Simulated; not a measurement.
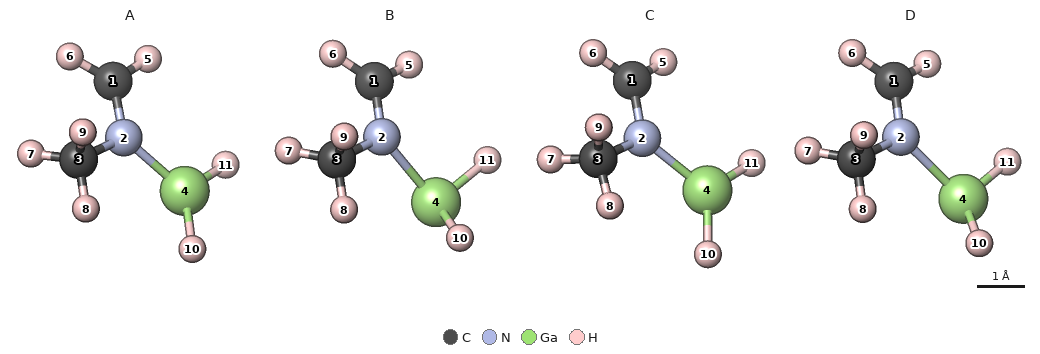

4 geometries from one relaxation of C₂H₇GaN (multiplicity 2), in shuffled order. The picture is a ball-and-stick view, seen at a tilt.

The start comes from GFN2-xTB.

These are results of an electronic-structure code, UKS PBE0-D4/def2-TZVP, not measurements. (force threshold 0.005 eV/Å; at most 150 steps)

**Order the frames from highest to lowest energy.**

B, D, A, C. They are steps 0, 2, 4, 11, at +8.94 kcal/mol, +4.99 kcal/mol, +1.64 kcal/mol relative to the last. The energy falls by 8.94 kcal/mol in 10 accepted moves (11 points after the start). Largest force component: 1.3 eV/Å at the start, 0.0045 eV/Å at the end. The line search rejected the trial step at point 6 of the run, counted from 0. The atom that moves furthest after the best rigid fit is H10 (0.54 Å). Largest moves by element: H 0.54 Å, Ga 0.46 Å, C 0.06 Å, N 0.05 Å. Among the contacts that change: N2–Ga4 2.008 → 1.859 Å, Ga4–H10 1.631 → 1.557 Å, C1–N2 1.301 → 1.352 Å, N2–C3 1.444 → 1.452 Å. Bond angles that change, for instance: N2–Ga4–H10 99.0° → 113.7°, H10–Ga4–H11 116.9° → 131.0°, N2–Ga4–H11 102.2° → 115.2°.

Run time: a run of the PBE0-D4/def2-TZVP relaxation behind this (11 atoms in its input) took 33 s (wall time) on 4 threads of Intel Xeon 6975P-C. Launch command: `dft run in.yaml --threads 4 --pin off --events-out ev --progress --plain --max-ram 10444MiB`. The host was shared, so the time is rough. The program was a development build.
